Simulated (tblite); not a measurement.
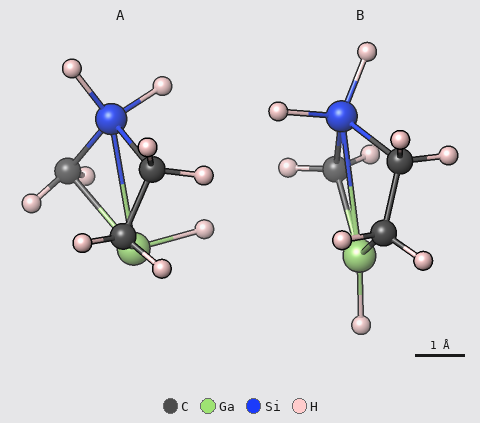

Two geometries of C₃H₉GaSi, drawn at one scale. One is the start of a relaxation, the other its converged end. The picture is a ball-and-stick view, seen from a free direction.

These are results of tblite 0.8.0, GFN2-xTB geometry optimisation, gas phase, not measurements. 

**Which of the two is the end point?**

Structure B is the relaxed one. The atom that moves furthest after the best rigid fit is an H atom (2.64 Å). By element the largest moves are H 2.64 Å, C 0.64 Å, Ga 0.34 Å, Si 0.25 Å. Some distances before and after: Ga–Si 2.814 → 3.008 Å, C–Ga 1.883 → 2.054 Å, C–Ga 2.181 → 2.050 Å, C–Si 1.819 → 1.906 Å. Bond angles that change, for instance: Ga–C–H 84.1° → 114.5°, Ga–C–H 86.0° → 112.3°, Ga–C–H 134.2° → 110.1°. Over 116 geometry steps the energy falls by 2.000 eV. Cost: 0.59 s on 1 thread of Arm Neoverse V2, on a shared host.
